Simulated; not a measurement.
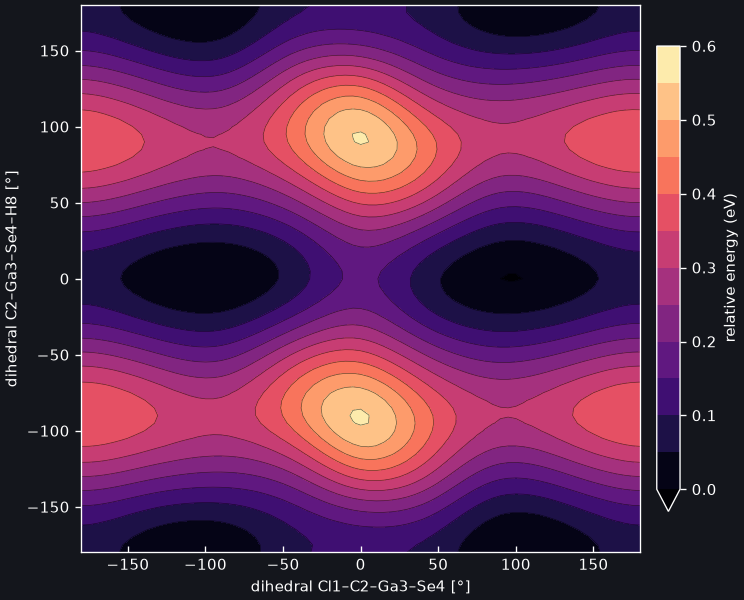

CH₄ClGaSe, SMILES Cl[CH2][GaH][SeH]. Coordinates scanned: (1) dihedral Cl1–C2–Ga3–Se4; (2) dihedral C2–Ga3–Se4–H8. Nothing is relaxed (all other coordinates rigid). The scan uses an 8 × 8 grid. Points are written as (first, second). All energies are given in eV relative to the lowest grid point. This map comes from RHF/def2-SVP.

In the figure: filled contours. Between grid points the surface is interpolated.

The lowest grid point is at (90°, 0°); the map holds 3 wells of about this depth. There is a further well near (−90°, −180°) (0.010 eV above the lowest at that grid point). The highest grid point, (0°, −90°), lies 0.555 eV above the lowest. On the interpolated surface the easiest way out of the lowest well to the well at about (−100°, 0°) passes a barrier of about 0.071 eV. Round the minimum the two coordinates are weakly coupled (coupling −0.09 in units of the two stiffnesses).

The system is changed to CH₄FGaSe, SMILES F[CH2][GaH][SeH]; the new grid has 18 × 18 points, laid about the new relaxed structure.

What does this change do to the map?

The minimum (interpolated where it lies between grid points) moves from about (95°, 0°) to (0°, 0°). The span from the lowest to the highest grid point shrinks from 0.555 to 0.437 eV. The easiest pass out of the lowest well goes from about 0.071 to about 0.097 eV on the interpolated surfaces.

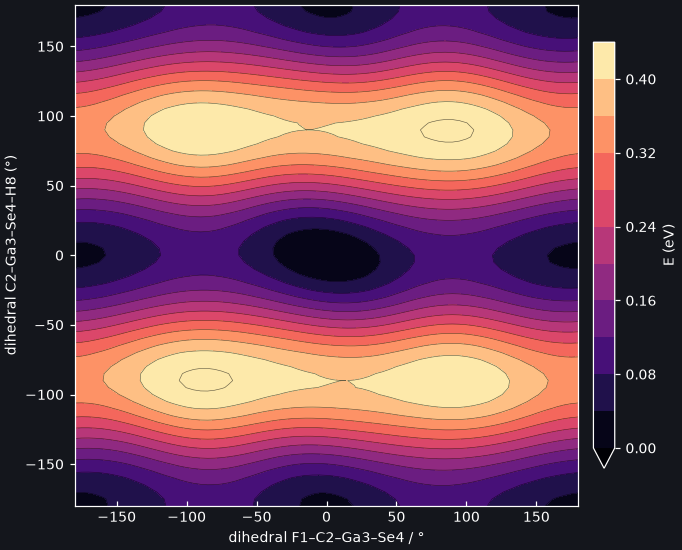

The map after the change, on a colour scale of its own. Drawn: filled contours. Between grid points the surface is interpolated.

Time and hardware: of two timed runs behind this (inputs of 8 atoms), the shorter took 6.4 min of wall time and the longer 34 min, on one thread of Arm Neoverse N1 or Intel Xeon Platinum 8488C (Sapphire Rapids). Launch command: `dft run input.yaml --threads 1 --pin off --max-ram 2560MiB --backend cpu --events-out ev --progress --plain --runs-dir out`. The hosts were shared with other jobs. The program was a development build.
